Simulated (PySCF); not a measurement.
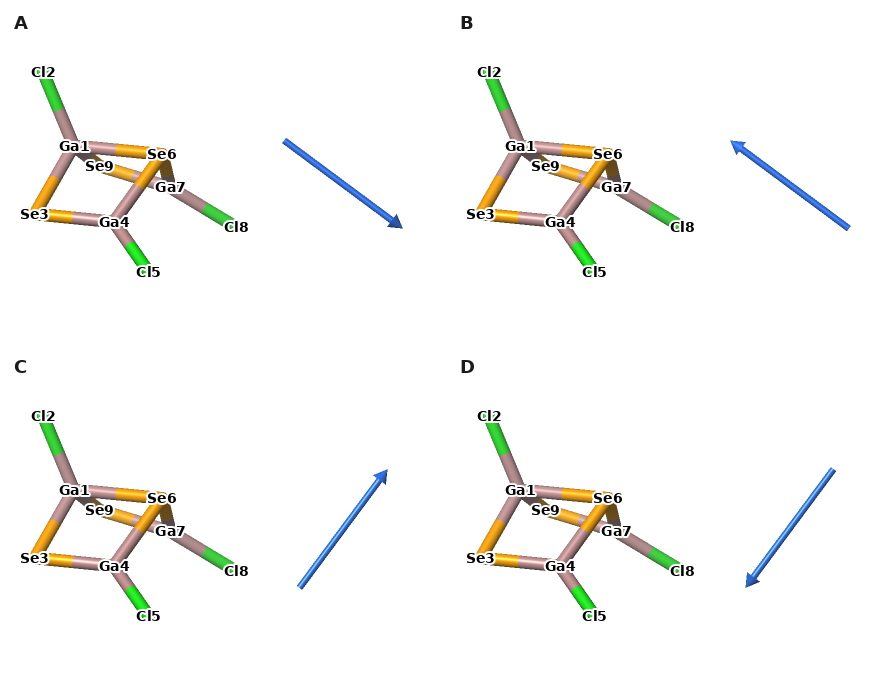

The same molecule four times, each with an arrow. The computed structure is the end point of a PBE0-D3(BJ)/def2-SVP optimisation. No frequency run is at hand to confirm it as a minimum. Properties computed with PBE0/pcSseg-1 (pcSseg-2 on Ga), gas phase (PySCF 2.14.0).

### Which arrow points along the dipole moment, from the negative to the positive end?

A. The dipole moment is 1.35 D; it points from the side of Cl2 to the side of Cl8 (the outermost atoms at the two ends).

Cost: the PBE0/pcSseg-1 Ga:pcSseg-2 NMR shielding run behind this (9 atoms in its input) needed 3 min on 2 threads of Intel Xeon Platinum 8375C, with a peak memory of 3.8 GiB. The host was shared, so the time is rough.
